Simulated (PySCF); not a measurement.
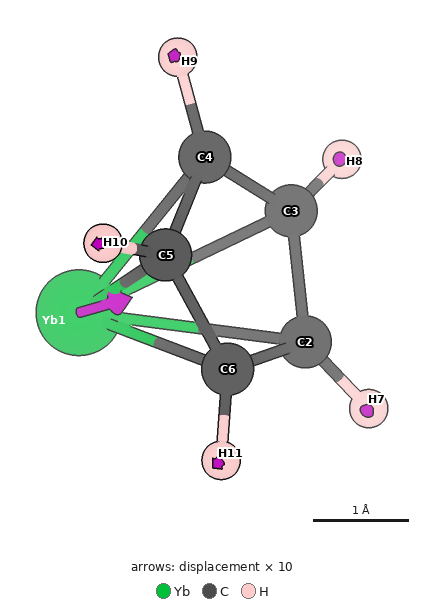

A relaxation of C$_{5}$H$_{5}$Yb (charge +2). The starting structure is drawn; purple arrows show the displacements, magnified 10 times. The two geometries are superimposed by the best rigid fit.

Style: ball-and-stick. Shown from a free direction.

Computed with PySCF, RKS PBE0, Yb lcecp-1-SVP with ECP59, C def2-SVP, H def2-SVP; non-relativistic Hamiltonian with scalar-relativistic core potentials; density fitting. Set-up: symmetry kept (C5v).

Which element moves most?

Answer. Ytterbium: up to 0.075 Å, against 0.014 Å for hydrogen.

What happened in the run?

Answer. The largest move after the best rigid fit is that of Yb1, 0.075 Å. Largest moves by element: Yb 0.075 Å, H 0.014 Å, C 0.004 Å. Near-neighbour distances that change, for instance: Yb1–C2 2.517 → 2.450 Å, C2–H7 1.091 → 1.096 Å. Over 5 geometry steps the energy falls by 1.35 kcal/mol. Largest force component: 1.4 eV/Å at the start, 0.0026 eV/Å at the end. Cost: 35 s on 2 threads of Arm Neoverse V1, with other jobs on the host, peak memory 1.7 GiB.
